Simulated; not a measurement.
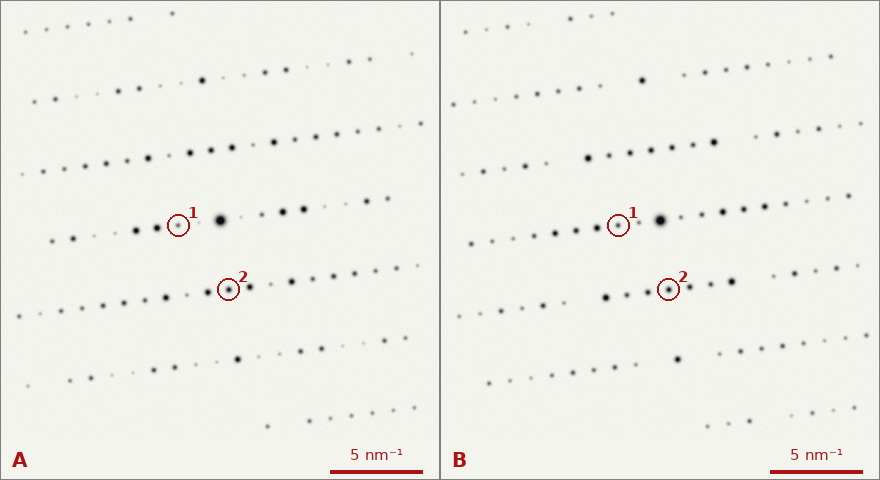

Kinematic electron diffraction patterns (120 kV, B = 0.5 Å², same scale) along [110] of the run's own cell, for the start and the end of one relaxation of TiBiO with DFT, PAW plane waves, r2scan. k mesh 7×8×3. The start is a generated model structure, and the relaxation ends in the nearest stationary point of its symmetry, not necessarily the ground state. Spot 1 is 0 0 -2 and spot 2 is -1 1 0 in both.

Start structure:

```yaml
crystal:
  lattice:
    - [3.83247, 0.00000, 0.00000]
    - [0.00000, 3.52887, 0.00000]
    - [0.00000, 0.00000, 8.63141]
  atoms:
    - { symbol: Ti, position: [0.25000, 0.75000, 0.11080] }
    - { symbol: Ti, position: [0.75000, 0.25000, 0.88920] }
    - { symbol: O, position: [0.25000, 0.25000, 0.94500] }
    - { symbol: O, position: [0.75000, 0.75000, 0.05500] }
    - { symbol: Bi, position: [0.25000, 0.25000, 0.32800] }
    - { symbol: Bi, position: [0.75000, 0.75000, 0.67200] }
```

Q: Which pattern belongs to the start structure, and which to the relaxed one?

A: B is the start: its cell gives d(1) = 4.316 Å, d(2) = 2.596 Å and an angle of 90.0°. The spot positions hardly differ, so the intensities decide: those computed from the start structure match B, and A is the relaxed structure.

Q: Name reflections whose intensity changes strongly on relaxation.

A: 1 -1 4 comes into sight; 0 0 5 goes from 54 to 0.44 % of the strongest spot; 2 -2 5 goes from 15 to 0.22 % of the strongest spot; 0 0 6 goes from 15 to 0.45 % of the strongest spot.

Q: What did the relaxation do to the structure and the energy?

A: The cell was held fixed; with the mean shift removed, the atoms moved by up to 0.30 Å relative to the cell; the space group stayed Pmmn (No. 59); the free energy fell by 330 meV an atom.

Cost: the run behind this (6 atoms in its input) took 38 s of wall time on 2 threads of AMD EPYC 9R45 (Zen 5), with a peak memory of 0.88 GiB. Command: `dft run input.yaml --threads 2 --pin off --max-ram 2560MiB --backend cpu --events-out ev --progress --plain --runs-dir out`. The host was shared with other jobs. The program was a development build.
